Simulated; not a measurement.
# H8NPSi: the cost of one run

All numbers below are computed with an electronic-structure code (RKS revPBE/6-31G*).

### 1 The starting structure

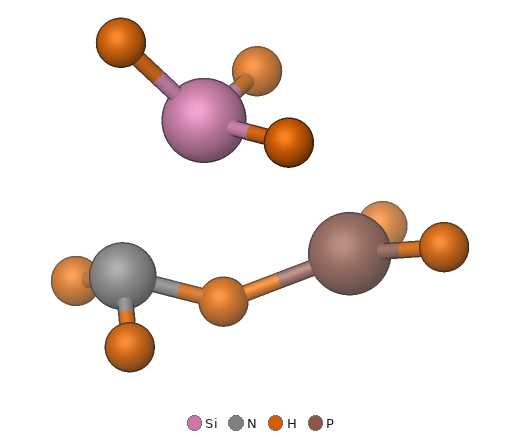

Start, viewed from a chosen angle; silicon pink, nitrogen grey, hydrogen orange, phosphorus brown.

Structure file:

```xyz
11

Si    0.0000    0.0000    0.0000
N     0.0000    0.0000    2.1700
H    -0.8770   -0.2713    2.7000
H     0.8770    0.2713    2.7000
H     1.3768    0.0000   -0.4862
H    -0.6877    1.1914   -0.4862
H    -0.6877   -1.1914   -0.4862
P     1.2944   -1.9656    0.7820
H     0.4981   -3.1353    0.6631
H     2.4646   -2.1080   -0.0096
H     0.6864   -1.0423    1.9561
```

### 2 A restrained relaxation towards end A

Springs on the bonds that form and break draw the guess towards this end; the thresholds are loose.

Input file input.yaml:

```yaml
crystal:
  periodic: [false, false, false]
  atoms:
    - { symbol: Si, position_ang: [0.0, 0.0, 0.0] }
    - { symbol: "N", position_ang: [0.0, 0.0, 2.17] }
    - { symbol: H, position_ang: [-0.877, -0.2713, 2.7] }
    - { symbol: H, position_ang: [0.877, 0.2713, 2.7] }
    - { symbol: H, position_ang: [1.3768, 0.0, -0.4862] }
    - { symbol: H, position_ang: [-0.6877, 1.1914, -0.4862] }
    - { symbol: H, position_ang: [-0.6877, -1.1914, -0.4862] }
    - { symbol: P, position_ang: [1.2944, -1.9656, 0.782] }
    - { symbol: H, position_ang: [0.4981, -3.1353, 0.6631] }
    - { symbol: H, position_ang: [2.4646, -2.108, -0.0096] }
    - { symbol: H, position_ang: [0.6864, -1.0423, 1.9561] }
basis:
  gaussian: { orbitals: "6-31G*" }
hamiltonian:
  xc: revpbe
relax:
  f_tol: 0.15
  max_steps: 25
  restrain:
    - { distance: [0, 7], at: 3.38, k: 30.0 }
    - { distance: [10, 1], at: 2.26, k: 30.0 }
    - { distance: [0, 1], at: 1.82, k: 30.0 }
    - { distance: [10, 7], at: 1.42, k: 30.0 }
```

Started as:

```console
$ dft run input.yaml --threads 1 --pin off --max-ram 2048MiB --backend cpu --events-out ev --progress --plain --runs-dir out
```

Q: Estimate wall time and peak memory on 1 thread of Arm Neoverse V1, shared host.

About 23 s, with a peak of 0.13 GiB.
